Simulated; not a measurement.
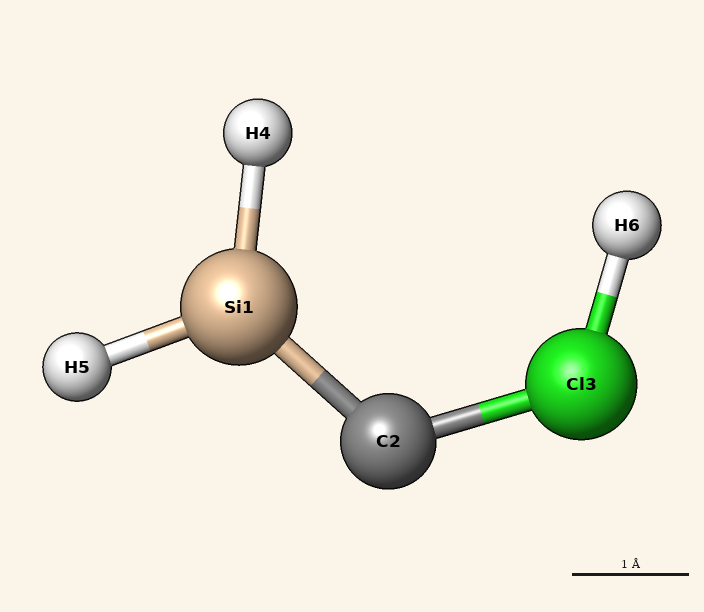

The view is orthographic, and the bar gives the scale. The computed structure is the end point of a PBE-D4/def2-SVP optimisation. No frequency run is at hand to confirm it as a minimum.

Reconstruct the coordinates (Å) as seen: x to the right, y up, z towards the viewer, origin at the mean of the atomic positions.

```xyz
6
CH3ClSi
Si  -1.06   0.02   0.03
C    0.23  -1.14  -0.03
Cl   1.90  -0.64  -0.07
H   -0.90   1.52   0.06
H   -2.46  -0.50   0.06
H    2.29   0.73  -0.05
```

Timing: the run behind this (6 atoms in its input) took 12 s of wall time on 2 threads of Arm Neoverse V1. The host was shared with other jobs. The program was a development build.
